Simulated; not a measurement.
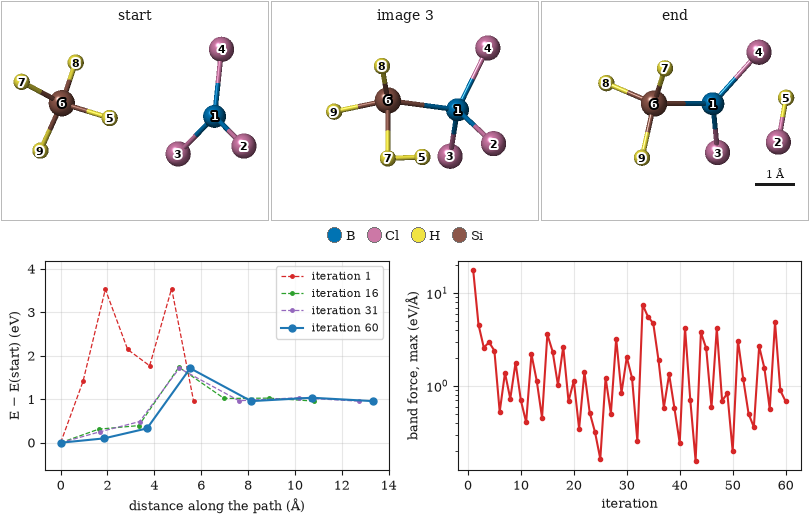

A nudged-elastic-band calculation for BSiH4Cl3, made up of BCl₃ and SiH4. Images are numbered from 0 (start) to 6 (end). The plot follows the band through its iterations. A ball-and-stick model, seen at a tilt.

Method: UKS PBE/def2-SVP. Settings: 5 movable images; climbing image; force threshold 0.05 eV/Å; iteration limit 60; starting path through a guess of the saddle point.

**Judge this run.**

The result isn't final. The band hadn't converged when the run stopped after 60 iterations. The largest component of the band force went from 18 to 0.68 eV/Å. The barrier read from it is provisional, though the highest image hardly moved in the last two iterations. The first iteration put the highest image at 3.55 eV. Forward barrier 1.71 eV, backward barrier 0.76 eV, with image 3 at the top; the reaction energy is +0.96 eV. The profile has 2 maxima (images 3, 5) with a dip at image 4 (+0.96 eV), which on an unconverged band is provisional.

Limits of the set-up: the start holds two separate molecules, 3.3 Å apart at their closest, whose relative position is a soft coordinate and is computed without a dispersion correction.

The PBE/def2-SVP path search behind this (9 atoms in its input) lasted 14 min of wall time on 4 threads of Arm Neoverse N1, with a peak memory of 0.19 GiB. The command was `dft run input.yaml --threads 4 --pin off --max-ram 5120MiB --backend cpu --events-out ev --progress --plain --runs-dir out`. The host was shared, so the time is rough. The program was a development build.
